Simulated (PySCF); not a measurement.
C6H7NOSi

The calculation's input:

```
{"job": {"kind": "uv", "xc": "PBE0", "basis": "def2-SVPD", "nstates": 8, "ntriplets": 3}, "charge": 0, "multiplicity": 1}
C      3.159384     0.048816    -0.233602
C      1.720652    -0.078519    -0.228452
C      0.525966    -0.185030    -0.214749
C     -0.913307    -0.324891    -0.227154
Si    -1.734985     1.332585     0.419503
C     -1.375544    -0.493860    -1.575146
N     -1.715314    -0.616602    -2.660165
C     -1.421718    -1.389804     0.687284
O     -2.546753    -1.807957     0.703530
H      3.457081     0.843836    -0.916393
H      3.615000    -0.885223    -0.560698
H      3.518304     0.286626     0.767367
H     -3.177058     1.157533     0.329228
H     -1.255737     1.491738     1.791593
H     -1.207792     2.373661    -0.457500
H     -0.655778    -1.743964     1.405438
```

Command:

```sh
OMP_NUM_THREADS=1 python probes_run.py task.json out
```

Geometry: GFN2-xTB.

The calculation used PBE0/def2-SVPD, SCF density, gas phase (PySCF).

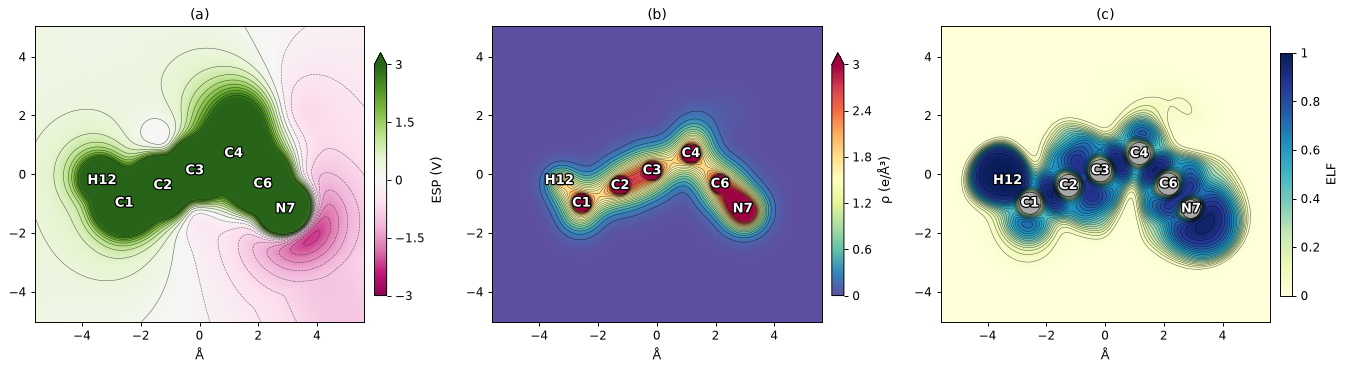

Figure 1. (a) electrostatic potential; (b) electron density; (c) ELF on the plane of atoms C3, C4 and C6. Grey discs cover the atomic cores in the ELF map.

> Interpret the plot.

- The plane passes through C, N and H nuclei.
- C–N (1.14 Å): ρ is about 3.6 e/Å³ halfway; the ELF peaks at about 0.90 between the atoms: a short, multiple covalent bond.
- C–C (1.20 Å): the density is about 2.7 e/Å³ at the midpoint; the ELF peaks at about 0.85 between the atoms; a short, multiple covalent bond.
- C–H (1.09 Å): ρ is about 2 e/Å³ halfway; the ELF climbs to about 1 towards the hydrogen, as it does in any bond to H; a covalent bond by its length.
- The ELF also peaks beside N7, away from the bonds: lone-pair regions.
- In this plane, outside the dense part of the molecule, the potential is most negative (−2.2 V) near N7.

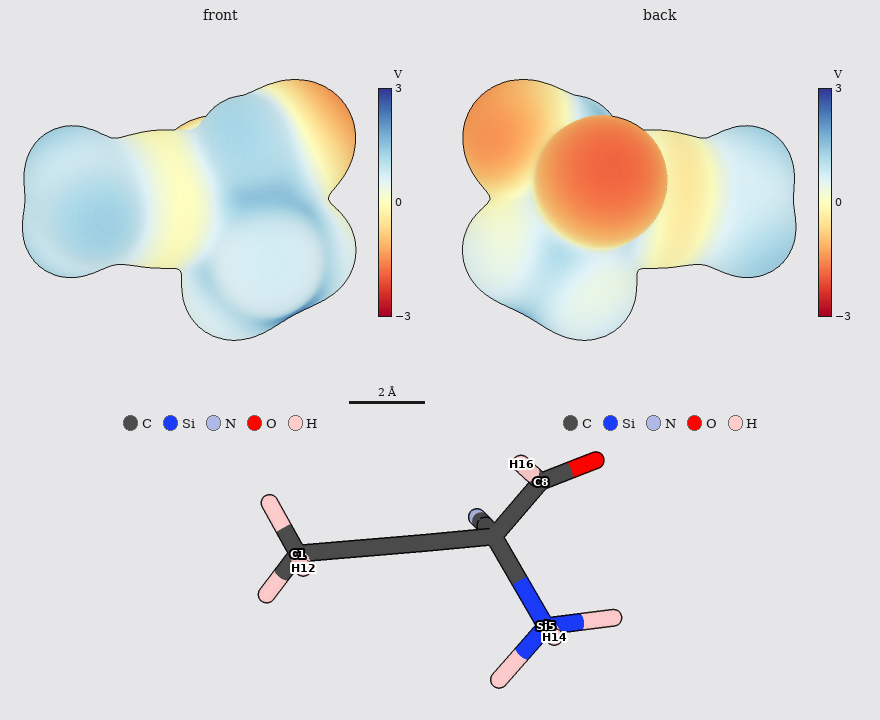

Figure 2. The electrostatic potential painted on the density surface at 0.002 e/bohr³, seen from the front and from behind; the colour scale runs from red (negative) to blue (positive). The bare structure is drawn below in the same view.

> Which sites attract a positive test charge, and which a negative one?

A positive charge is drawn to the negative regions and a negative charge to the positive ones. The most negative region (about −1.9 V) lies over N7, the most positive (about +2.0 V) over Si5. N7 is a likely acceptor of a hydrogen bond.

> How polar is the molecule by this calculation?

Its dipole moment is 5.79 D.

Cost: the TDDFT PBE0/def2-SVPD run behind this (16 atoms in its input) took 1.9 min on one thread of Arm Neoverse V1, with a peak memory of 0.91 GiB. The host was shared with other jobs.
